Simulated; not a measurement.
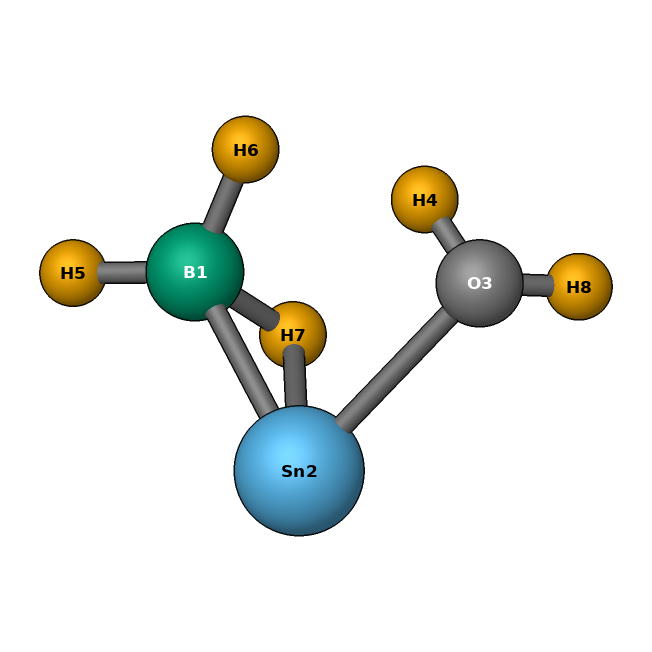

The questions are on Mulliken charges. Computed geometry: PBE0-D4/def2-TZVP optimisation. No frequency run is at hand to confirm it as a minimum. Level of theory: RKS PBE0-D4/def2-TZVP, core potentials on Sn.

List the Mulliken charges.

```
atom  value (e)
  B1      −0.45
 Sn2       0.31
  O3      −0.58
  H4       0.36
  H5       0.01
  H6      −0.05
  H7       0.05
  H8       0.36
```

Mulliken values depend strongly on the basis set and can even reverse the polarity of a bond.

The PBE0-D4/def2-TZVP run behind this (8 atoms in its input) took 29 s of wall time on 2 threads of Arm Neoverse V1. The host was shared with other jobs. The program was a development build.
